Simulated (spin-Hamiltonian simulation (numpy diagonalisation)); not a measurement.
# Zeeman diagram of a nitrogen-centred radical

Levels of a spin Hamiltonian for a nitrogen-centred radical with the field along z. Spin S = 1/2; g = 2.0077, 2.0055 and 2.0022 along x, y and z; A⊥(¹⁴N) = 13.2 MHz and A∥(¹⁴N) = 80.5 MHz.

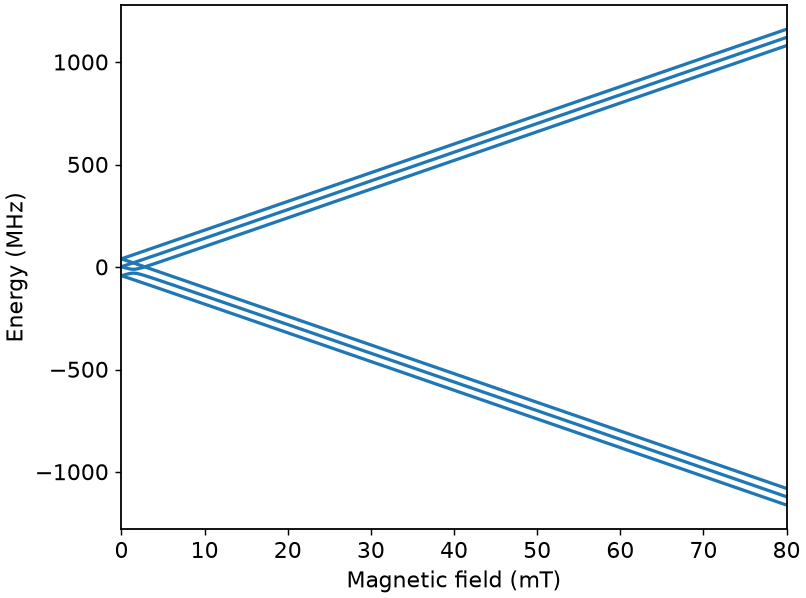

The diagram has 6 levels: 2S + 1 = 2 for the electron spin times 2I + 1 = 3 for the ¹⁴N nucleus. At zero field they fall into three groups between 0 and 82.6 MHz above the lowest. The splitting comes from the hyperfine coupling alone. Towards strong fields the slopes approach ±g μ_B/2h = ±14.0 GHz/T. Within each bundle neighbouring levels end up about |A|/2 = 40.2 MHz apart, with A the hyperfine coupling along z.

Unless a measurement is named, the values are calculated.
